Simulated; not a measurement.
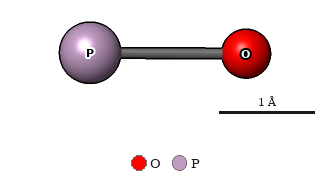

*The input geometry (ball-and-stick view, seen on its broad side).*

Bond lengths as drawn: O–P 1.66 Å.

# PO (charge +1): single-point calculation

The run: single-point calculation of PO (Phosphorus monoxide), charge +1. Method and program: HF/3-21G, UHF.

The geometry was optimised with HF/3-21G.

## Input
```yaml
crystal:
  periodic: [false, false, false]
  atoms:
    - {symbol: O, position_ang: [-0.000000, 0.000000, -0.101136]}
    - {symbol: P, position_ang: [0.000000, -0.000000, 1.556226]}
basis:
  gaussian:
    orbitals: 3-21G.json
total_charge: 1
magnetization:
  spin_polarized: true
  initial_magnetization: 0
hamiltonian:
  xc: hf
```

Command:
```bash
dft run run.yaml --threads 1 --pin off --max-ram 3480MiB --events-out events.jsonl --progress --plain --runs-dir runs
```

## Log
```
Functional definition: HF
  name "HF"
  exchange = exact_x
  correlation = 0
224 factors; integrals over basis functions are off by at most 8.9e-5 eV
mean field evaluation 1: about -11224.6873 eV, gradient 5.6e1 eV
mean field evaluation 2: about -11224.7352 eV, gradient 5.6e1 eV
mean field evaluation 4: about -11238.8205 eV, gradient 1.1e1 eV
mean field evaluation 8: about -11239.4727 eV, gradient 5.4e-1 eV
mean field evaluation 16: about -11239.5722 eV, gradient 1.2e0 eV
mean field evaluation 32: about -11239.8509 eV, gradient 1.1e0 eV
mean field evaluation 64: about -11228.8226 eV, gradient 2.3e1 eV
mean field evaluation 96: about -11239.1978 eV, gradient 1.1e1 eV
mean field evaluation 128: about -11230.4724 eV, gradient 3.0e1 eV
mean field evaluation 160: about -11237.2313 eV, gradient 5.9e0 eV
mean field evaluation 192: about -11231.1302 eV, gradient 6.0e0 eV
mean field evaluation 224: about -11238.5860 eV, gradient 7.5e0 eV
mean field evaluation 256: about -11234.7333 eV, gradient 1.9e1 eV
mean field evaluation 288: about -11224.6981 eV, gradient 4.3e1 eV
mean field -11240.64631210 eV, -413.0861327858 hartree, gradient 1.6e-5 eV, S^2 1.209320; 5 other end points of the search recorded, 0 dependent functions left out
reference -11240.64631210 eV, -413.0861327858 hartree; 11, 11 occupied and 11, 11 virtual orbitals, 224 factors
Total energy: -11240.64631210 eV, -413.0861327858 hartree
```

## Results in brief

```tsv
quantity	value
outcome	converged
total energy	−413.086133 hartree
basis functions	22
⟨S²⟩	1.209
SCF solution under orbital rotations	stable
hardware	1 thread of Arm Neoverse V1, 24 GiB of memory available, shared host
peak memory	0.082 GiB
```

## Remarks

⟨S²⟩ is 1.21 against 0.00 for a pure state: the solution is spin-contaminated.

The run behind this (2 atoms in its input) took 0.43 s on one thread of Arm Neoverse V1. The machine was shared with other jobs. The program was a development build.
